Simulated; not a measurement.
System: Cs2RbCl3.

Input

```
crystal:
  lattice:
    - [4.0373691177, 2.3309761469, 4.2815746471]
    - [-4.0373691177, 2.3309761469, 4.2815746471]
    - [0.0, -4.6619522938, 4.2815746471]
  atoms:
    - { symbol: Cs, position: [0.1519296499, 0.1519296499, 0.1519296499] }
    - { symbol: Cs, position: [0.8480703501, 0.8480703501, 0.8480703501] }
    - { symbol: Rb, position: [0.5, 0.5, 0.5] }
    - { symbol: Cl, position: [0.5, 0.5, 0.0] }
    - { symbol: Cl, position: [0.5, 0.0, 0.5] }
    - { symbol: Cl, position: [0.0, 0.5, 0.5] }
kpoints:
  mp_grid: { grid: [6, 6, 6] }
  band_path:
    path:
      - [0.0, 0.0, 0.0]
      - [0.5, 0.5, 0.5]
      - [0.6357376925, 0.3642623075, 0.5]
      - [0.5, -0.3642623075, 0.3642623075]
      - [0.5, 0.0, 0.0]
      - [0.4321311538, -0.4321311538, 0.0]
      - [0.5678688462, 0.0, 0.4321311538]
      - [0.5, 0.0, 0.5]
    npoints: 1
hamiltonian:
  xc: r2scan
  dispersion: rvv10
scf:
  occupations: { method: fermi_dirac, width: 0.03 }
  n_extra_bands: 5
output:
  forces: true
  stress: true
  eigenvalues: true
  write_density: true
  write_potential: true
  elf: true
  volumetric_format: npy
```

Launched as:

```sh
dft run input.yaml --threads 2 --pin off --max-ram 29491MiB --backend cpu --events-out ev --progress --plain --runs-dir out
```

Below, planes, directions and counts refer to the conventional cell (a = 8.07 Å, b = 8.07 Å, c = 12.84 Å, α = 90.00°, β = 90.00°, γ = 120.00°).

Space group R-3m; a cell that goes back to a database of computed crystals (as listed there, or changed since), not necessarily the ambient phase; started from the Mg2SiNi3-166 prototype, which need not be the ambient phase.

Theory: DFT, r2SCAN+rVV10, plane waves, PAW.

What can the converged valence pseudo-density and electron localisation function tell about the bonding?

Cs–Cl (3.30 Å): ρ at the midpoint is about 0.11 e/Å³; the ELF is about 0.05 at the midpoint (a closed-shell, largely ionic contact).

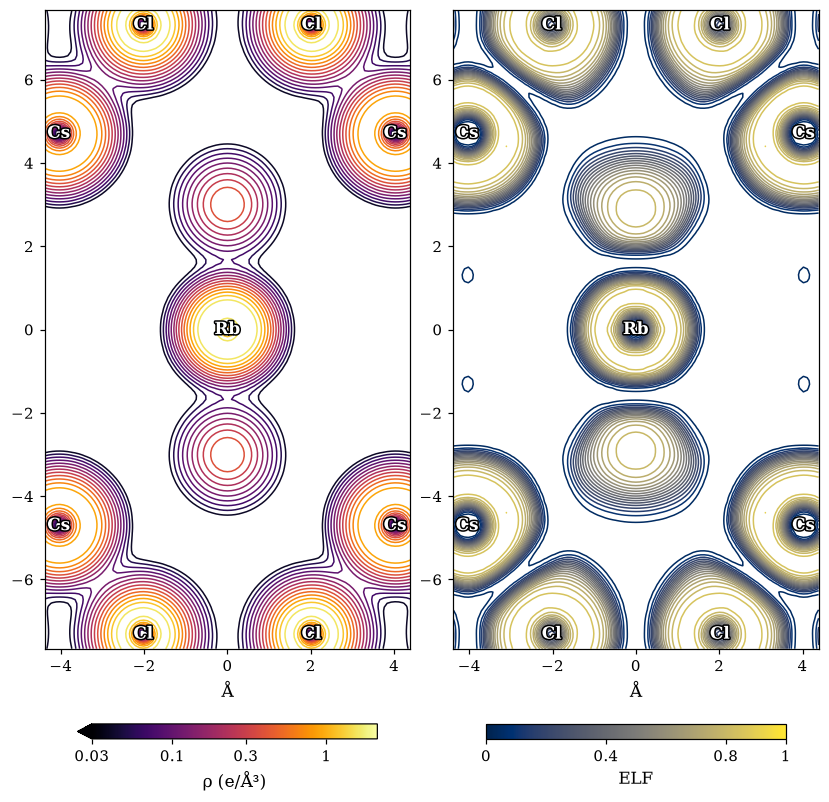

Computed valence pseudo-density and electron localisation function on the (011) plane of the conventional cell, in this order. 

The density is the valence pseudo-density of a PAW calculation; it isn't the true density close to the nuclei.

Cost: the r2SCAN+rVV10 single point behind this (6 atoms in its input) took 23 s (wall time) on 2 threads of AMD EPYC 7R13 (Zen 3), with a peak memory of 1.4 GiB. The host was shared with other jobs. The program was a development build.
